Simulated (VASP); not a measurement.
## SrLi2SnS4: excitons from the Bethe-Salpeter equation

Wanted: the lowest vertical excitons of SrLi2SnS4 and its absorption. The cell has space group I-42m. The start is a cell from a database of measured crystal structures.

Program: VASP 6.6.1. Level of theory: PBE; plane waves and PAW (Sn_d, Sr_sv, S, Li_sv), in the first sound run; inputs show where later runs differ. Results are calculated unless marked as measured.

## 1. Set-up

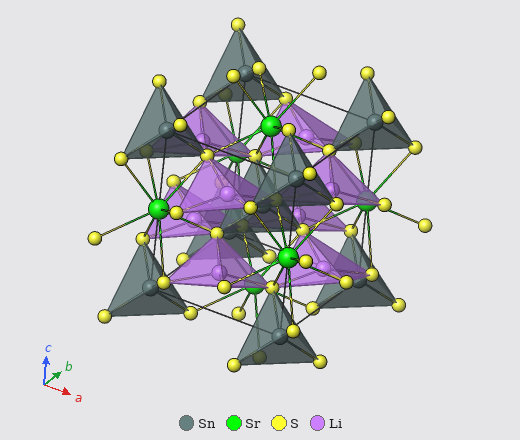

Start, viewed from a free direction; tin teal, strontium green, sulfur yellow, lithium purple. This picture shows the conventional cell, with its axes. Some periodic images of atoms are drawn too.

## 2. Relaxation

The atoms are relaxed first inside the given cell, which is kept (ISIF = 2), since band edges depend on the positions.

The input, INCAR:

```
SYSTEM = SrLi2SnS4
PREC = Accurate
ENCUT = 650
EDIFF = 1E-06
NELM = 100
ISMEAR = 0
SIGMA = 0.05
LREAL = .FALSE.
ALGO = Normal
GGA = PE
NBANDS = 35
LWAVE = .FALSE.
LCHARG = .FALSE.
KPAR = 8
IBRION = 2
NSW = 60
ISIF = 2
EDIFFG = -0.01
```

The input, POSCAR:

```
SrLi2SnS4
1.0
   -3.3295000000      3.3295000000      3.9590000000
    3.3295000000     -3.3295000000      3.9590000000
    3.3295000000      3.3295000000     -3.9590000000
Sn Sr S Li
1 1 4 2
Direct
    0.0000000000      0.0000000000      0.0000000000
    0.5000000000      0.5000000000      0.0000000000
    0.0352600000      0.0352600000      0.4132000000
    0.9647400000      0.3779400000      0.0000000000
    0.6220600000      0.6220600000      0.5868000000
    0.3779400000      0.9647400000      0.0000000000
    0.2500000000      0.7500000000      0.5000000000
    0.7500000000      0.2500000000      0.5000000000
```

The input, KPOINTS:

```
Automatic mesh
0
Gamma
5 5 5
0 0 0
```

PAW data sets: Sn_d, Sr_sv, S and Li_sv (PBE family, release 64).

Launch:

```sh
$ mpirun -np 8 vasp_std
```

The log of the run:

```text
[banner, memory and clock lines left out]
running    8 mpi-ranks, on    1 nodes
 distrk:  each k-point on    1 cores,    8 groups
 distr:  one band on    1 cores,    1 groups

 POSCAR found type information on POSCAR SnSrS Li
 POSCAR found :  4 types and       8 ions
|                                                                             |
|           W    W    AA    RRRRR   N    N  II  N    N   GGGG   !!!           |
|           W    W   A  A   R    R  NN   N  II  NN   N  G    G  !!!           |
|           W    W  A    A  R    R  N N  N  II  N N  N  G       !!!           |
|           W WW W  AAAAAA  RRRRR   N  N N  II  N  N N  G  GGG   !            |
|           WW  WW  A    A  R   R   N   NN  II  N   NN  G    G                |
|           W    W  A    A  R    R  N    N  II  N    N   GGGG   !!!           |
|                                                                             |
|     For optimal performance we recommend to set                             |
|       NCORE = 2 up to number-of-cores-per-socket                            |
|     NCORE specifies how many cores store one orbital (NPAR=cpu/NCORE).      |
|     This setting can greatly improve the performance of VASP for DFT.       |
|     The default, NCORE=1 might be grossly inefficient on modern             |
|     multi-core architectures or massively parallel machines. Do your        |
|     Unfortunately you need to use the default for GW and RPA                |
|     calculations (for HF NCORE is supported but not extensively tested      |
|     yet).                                                                   |
|                                                                             |

 LDA part: xc-table for (Slater+PW92), standard interpolation
 POSCAR, INCAR and KPOINTS ok, starting setup
 FFT: planning ... GRIDC
 FFT: planning ... GRID_SOFT
 FFT: planning ... GRID
 WAVECAR not read
 entering main loop
       N       E                     dE             d eps       ncg     rms          rms(c)
DAV:   1     0.535694175384E+03    0.53569E+03   -0.27039E+04  1260   0.187E+03
DAV:   2     0.475935965020E+02   -0.48810E+03   -0.47144E+03  1340   0.467E+02
DAV:   3    -0.275201309558E+02   -0.75114E+02   -0.73077E+02  1490   0.154E+02
DAV:   4    -0.366327683967E+02   -0.91126E+01   -0.90813E+01  2160   0.427E+01
DAV:   5    -0.372301244089E+02   -0.59736E+00   -0.59632E+00  2008   0.102E+01    0.162E+01
DAV:   6    -0.356746312080E+02    0.15555E+01   -0.36633E+00  2064   0.140E+01    0.114E+01
DAV:   7    -0.356015167477E+02    0.73114E-01   -0.11833E+00  1856   0.501E+00    0.452E+00
DAV:   8    -0.356082804686E+02   -0.67637E-02   -0.17013E-01  1829   0.268E+00    0.565E-01
DAV:   9    -0.356105588975E+02   -0.22784E-02   -0.11949E-02  1808   0.808E-01    0.212E-01
DAV:  10    -0.356118775012E+02   -0.13186E-02   -0.17586E-03  1674   0.202E-01    0.100E-01
DAV:  11    -0.356123808887E+02   -0.50339E-03   -0.54736E-04  1720   0.114E-01    0.260E-02
DAV:  12    -0.356124074289E+02   -0.26540E-04   -0.53161E-05  1957   0.293E-02    0.125E-02
DAV:  13    -0.356124204507E+02   -0.13022E-04   -0.19218E-05  1424   0.214E-02    0.604E-03
DAV:  14    -0.356124202142E+02    0.23644E-06   -0.14981E-06  1293   0.525E-03
   1 F= -.35612420E+02 E0= -.35612420E+02  d E =-.356124E+02
 curvature:   0.00 expect dE= 0.000E+00 dE for cont linesearch  0.000E+00
 trial: gam= 0.00000 g(F)=  0.407E-01 g(S)=  0.000E+00 ort = 0.000E+00 (trialstep = 0.100E+01)
 search vector abs. value=  0.407E-01
 bond charge predicted
       N       E                     dE             d eps       ncg     rms          rms(c)
DAV:   1    -0.356297224789E+02   -0.17302E-01   -0.20839E+00  1362   0.483E+00    0.924E-01
DAV:   2    -0.356402851905E+02   -0.10563E-01   -0.11936E-01  1760   0.161E+00    0.291E-01
DAV:   3    -0.356393354272E+02    0.94976E-03   -0.23881E-03  1933   0.260E-01    0.210E-01
DAV:   4    -0.356391635352E+02    0.17189E-03   -0.12382E-03  1688   0.123E-01    0.624E-02
DAV:   5    -0.356391706553E+02   -0.71201E-05   -0.10649E-04  1928   0.458E-02    0.393E-02
DAV:   6    -0.356391713872E+02   -0.73191E-06   -0.83472E-06  1744   0.110E-02
   2 F= -.35639171E+02 E0= -.35639171E+02  d E =-.267512E-01
[...]
3 F= -.35642586E+02 E0= -.35642586E+02  d E =-.301655E-01
[...]
4 F= -.35642580E+02 E0= -.35642580E+02  d E =-.301598E-01
[...]
5 F= -.35642635E+02 E0= -.35642635E+02  d E =-.545417E-04
 ZBRENT: can't locate minimum, use default step
 trial-energy change:   -0.000055  1 .order   -0.000054   -0.000059   -0.000049
 step:   4.4335(harm=  6.1001)  dis= 0.00297  next Energy=   -35.642743 (dE=-0.163E-03)
 bond charge predicted
       N       E                     dE             d eps       ncg     rms          rms(c)
DAV:   1    -0.356425993354E+02    0.35932E-04   -0.31437E-02  1322   0.554E-01    0.918E-02
DAV:   2    -0.356427446141E+02   -0.14528E-03   -0.16409E-03  1520   0.156E-01    0.430E-02
DAV:   3    -0.356427389531E+02    0.56610E-05   -0.42409E-05  1760   0.304E-02    0.327E-02
DAV:   4    -0.356427335060E+02    0.54471E-05   -0.29433E-05  1376   0.200E-02    0.115E-02
DAV:   5    -0.356427338327E+02   -0.32662E-06   -0.48937E-06  1298   0.962E-03
   6 F= -.35642734E+02 E0= -.35642734E+02  d E =-.153783E-03
 curvature:  -2.76 expect dE=-0.338E-04 dE for cont linesearch -0.129E-04
 trial: gam=-0.18847 g(F)=  0.123E-04 g(S)=  0.000E+00 ort = 0.160E-04 (trialstep = 0.177E+01)
 search vector abs. value=  0.819E-05
 reached required accuracy - stopping structural energy minimisation
```

Run time: 1.9 min. Hardware: 8 MPI ranks of Intel Xeon 6975P-C (Granite Rapids), shared host; peak memory 4.5 GiB; 15 min of CPU time.

Lines that name or quote the potential files are left out of all logs, and their timing lines are given in words.

Parts of OUTCAR (step 2):

```text
ion  position               nearest neighbor table
   1  0.000  0.000  0.000-   3 2.37   5 2.37   4 2.37   6 2.37   2 3.96   2 3.96
   2  0.500  0.500  0.000-   5 3.08   4 3.08   6 3.08   3 3.08   3 3.25   5 3.25   6 3.25   4 3.25
                             1 3.96   1 3.96
   3  0.035  0.035  0.413-   1 2.37   7 2.47   8 2.47   2 3.08   2 3.25
   4  0.965  0.378  0.000-   1 2.37   8 2.47   7 2.47   2 3.08   2 3.25
   5  0.622  0.622  0.587-   1 2.37   7 2.47   8 2.47   2 3.08   2 3.25
   6  0.378  0.965  0.000-   1 2.37   7 2.47   8 2.47   2 3.08   2 3.25
   7  0.250  0.750  0.500-   3 2.47   6 2.47   5 2.47   4 2.47
   8  0.750  0.250  0.500-   3 2.47   4 2.47   5 2.47   6 2.47

  LATTYP: Found a body centered tetragonal cell.
 ALAT       =     6.6590000000
 C/A-ratio  =     1.1890674275

 Subroutine GETGRP returns: Found  8 space group operations
 (whereof  8 operations were pure point group operations)

The static configuration has the point symmetry D_2d.

 Found     18 irreducible k-points:

   k-points           NKPTS =     18   k-points in BZ     NKDIM =     18   number of bands    NBANDS=     35

   dimension x,y,z NGX =    54 NGY =   54 NGZ =   54
   dimension x,y,z NGXF=   108 NGYF=  108 NGZF=  108

   ENCUT  =  650.0 eV  47.77 Ry    6.91 a.u.  12.79 12.79 12.79*2*pi/ulx,y,z

   NELECT =      54.0000    total number of electrons

 k-points in reciprocal lattice and weights: Automatic mesh
   0.00000000  0.00000000  0.00000000       0.008
   0.20000000  0.00000000  0.00000000       0.064
   0.40000000  0.00000000 -0.00000000       0.064
   0.20000000  0.20000000  0.00000000       0.064
   0.40000000  0.20000000  0.00000000       0.128
  -0.40000000  0.20000000  0.00000000       0.128
  -0.20000000  0.20000000  0.00000000       0.032
   0.40000000  0.40000000 -0.00000000       0.064
  -0.40000000  0.40000000  0.00000000       0.032
[...]
-0.40000000  0.40000000  0.40000000       0.032
  -0.40000000 -0.40000000  0.40000000       0.016

 average (electrostatic) potential at core
       1-103.5998       2 -37.1892       3 -87.1623       4 -87.1623       5 -87.1623
       6 -87.1623       7 -60.7363       8 -60.7363

 E-fermi :   3.0964

 k-point     1 :       0.0000    0.0000    0.0000
  band No.  band energies     occupation
    ...
     23       1.9640      2.00000
     24       1.9880      2.00000
     25       2.3916      2.00000
     26       2.5290      2.00000
     27       2.5290      2.00000
     28       5.4090      0.00000
     29       6.7995      0.00000
     30       7.4690      0.00000
     31       7.9689      0.00000
     32       8.2377      0.00000
    ...

 k-point     2 :       0.2000    0.0000    0.0000
  band No.  band energies     occupation
    ...
     23       1.8004      2.00000
     24       1.9105      2.00000
     25       2.2172      2.00000
     26       2.4513      2.00000
     27       2.4664      2.00000
     28       5.6157      0.00000
     29       6.8894      0.00000
     30       7.3304      0.00000
     31       7.7655      0.00000
     32       8.1659      0.00000
    ...

 k-point     3 :       0.4000    0.0000   -0.0000
  band No.  band energies     occupation
    ...
     23       1.6038      2.00000
     24       1.6360      2.00000
     25       2.1146      2.00000
     26       2.2908      2.00000
     27       2.4179      2.00000
     28       5.6449      0.00000
     29       6.8204      0.00000
     30       7.5866      0.00000
     31       7.7768      0.00000
     32       7.9819      0.00000
    ...

  Total        1.4997690      1.4997690      1.5837245      0.0000000      0.0000000      0.0000000
  in kB       13.6877302     13.6877302     14.4539547      0.0000000      0.0000000      0.0000000
  external PRESSURE =      13.9431384 kB  Pullay stress =       0.0000000 kB

  energy-cutoff  :      650.00
  volume of cell :      175.55
      direct lattice vectors                 reciprocal lattice vectors
    -3.329500000  3.329500000  3.959000000     0.000000000  0.150172699  0.126294519
     3.329500000 -3.329500000  3.959000000     0.150172699  0.000000000  0.126294519
     3.329500000  3.329500000 -3.959000000     0.150172699  0.150172699  0.000000000

 POSITION                                       TOTAL-FORCE (eV/Angst)
 -----------------------------------------------------------------------------------
      0.00000      0.00000      0.00000        -0.000000     -0.000000     -0.000000
      0.00000      0.00000      3.95900         0.000000      0.000000     -0.000000
      1.39375      1.39375     -1.37997        -0.005627     -0.005627     -0.000560
     -1.93575      1.93575      5.33897        -0.005627      0.005627      0.000560
      1.93575      1.93575      2.57903         0.005627      0.005627     -0.000560
      5.26525      1.39375      1.37997         0.005627     -0.005627      0.000560
      3.32950     -0.00000      1.97950        -0.000000      0.000000     -0.000000
     -0.00000      3.32950      1.97950         0.000000      0.000000      0.000000
 -----------------------------------------------------------------------------------
    total drift:                                0.000000      0.000000      0.000000

  FREE ENERGIE OF THE ION-ELECTRON SYSTEM (eV)
  ---------------------------------------------------
  free  energy   TOTEN  =       -35.6427338327 eV

  energy  without entropy=      -35.6427338327  energy(sigma->0) =      -35.64273383

 reached required accuracy - stopping structural energy minimisation

[... 3 further parts left out ...]
```

The run keeps the 8 symmetry operations of its start, so it cannot find a distortion of lower symmetry.

Step by step:

| step | energy less that of the first step (eV) | largest force (eV/Å) |
| --- | --- | --- |
| 1 | 0.0000 | 0.4594 |
| 2 | -0.0268 | 0.1490 |
| 3 | -0.0302 | 0.0167 |
| 4 | -0.0302 | 0.0178 |
| 5 | -0.0302 | 0.0150 |
| 6 | -0.0303 | 0.0080 |

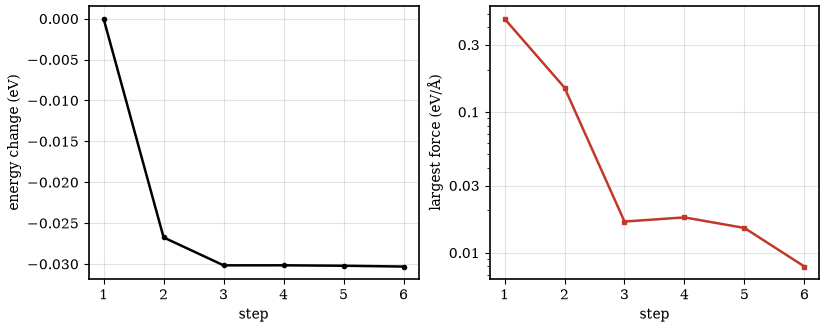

Energy and largest force along the relaxation.

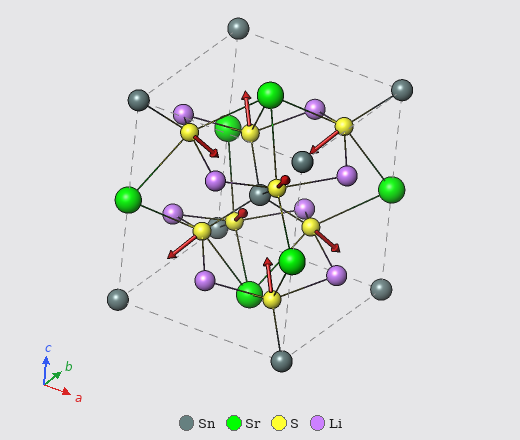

Displacements in the relaxation, exaggerated; the longest in the cell stands for 0.03 Å. Bonds to atoms that aren't drawn are left out. Some periodic images of atoms are drawn too.

The atoms that moved most (Å):

| atom | dx | dy | dz | length |
| --- | --- | --- | --- | --- |
| S4 | 0.018 | -0.018 | 0.023 | 0.035 |
| S6 | -0.018 | 0.018 | 0.023 | 0.035 |
| S3 | 0.018 | 0.018 | -0.023 | 0.035 |
| S5 | -0.018 | -0.018 | -0.023 | 0.035 |

The relaxed structure:

```xyz
8
Lattice="-3.3295 3.3295 3.9590 3.3295 -3.3295 3.9590 3.3295 3.3295 -3.9590" Properties=species:S:1:pos:R:3 pbc="T T T"
Sn    0.0000    0.0000    0.0000
Sr    0.0000    0.0000    3.9590
S     1.3937    1.3937   -1.3800
S    -1.9358    1.9358    5.3390
S     1.9358    1.9358    2.5790
S     1.9358   -1.9358    5.3390
Li    3.3295    0.0000    1.9795
Li    0.0000    3.3295    1.9795
```

Numbers from this step:

* free energy (TOTEN): -35.64 eV
* Fermi energy: 3.096 eV
* pressure: 1.394 GPa

At PBE, with these data sets, the largest force is down to 0.0080 eV/Å.

[end of part 1 of 4]

[Lines on the potential files, build, host, timing and source positions are cut from VASP's logs without a mark.]

[Logs are printed without paths, hosts, clocks, repeated set-up lines and the standing remarks that a program may print on its own settings, such as how far it seeks lower states.]

[Hosts, paths, dates, database ids (printed as entryN), source tags and the programs' standing remarks are cut or masked in the printed files.]

[Pressures printed for these runs are not shown converged in the cutoff: they can be off by several GPa and have the wrong sign.]

[In band tables of VASP the shares of atoms and orbitals are scaled to a sum of 1 inside the atoms' spheres.]
